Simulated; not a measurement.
# Spectral function of the MXene Nb₃C₂

The MXene sheet Nb₃C₂, without end groups, relaxed in the plane (a = 3.161 Å in the plane). On the left, the states along lines of the zone; on the right, cuts at fixed wave vector, each scaled to its own maximum. Computed with PBE (a plane-wave cutoff of 420 eV and 12 × 12 × 1 k-points). Zero is the Fermi level.

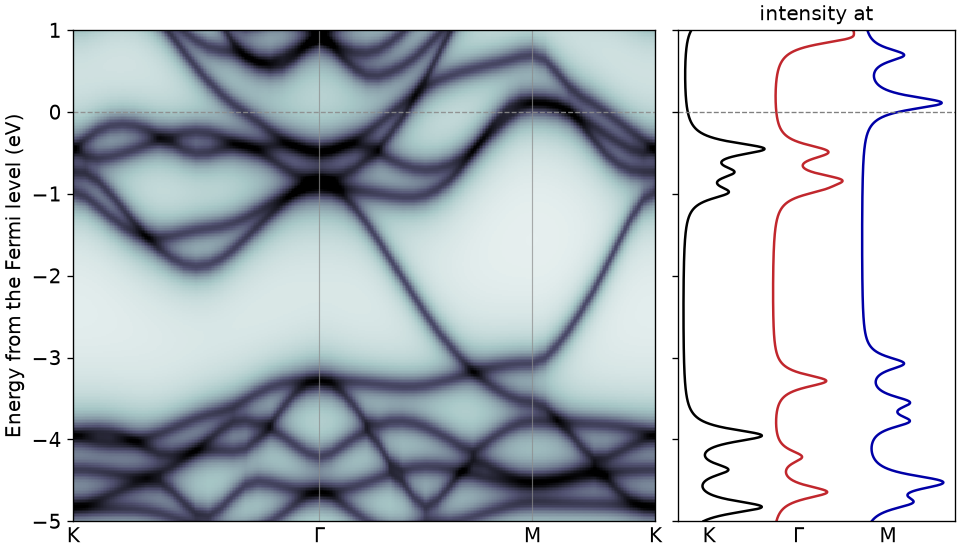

**At which energies does the curve at Γ peak, counting down from zero?** At −0.49, −0.84, −3.29 and −4.22 eV (and deeper ones).

**Is this a metal or does it have a gap?** Bands cross the Fermi level on this path, so the sheet is a metal in this calculation.

For this picture levels are drawn 200 meV wide (full width at half height), and joined by number between the computed points, so a crossing can look like a narrow gap; dark means much weight. No photoemission matrix elements are included. Photoemission itself sees only the part below zero. Spin–orbit coupling is left out.

Cost of the run (SCF, states at listed k-points, fields at the nuclei and DOS, PBE, Nb3C2, 5 atoms, k-mesh 12×12×1, cutoff 420 eV): 5.5 s of wall time on 4 threads of Arm Neoverse V2, shared host.
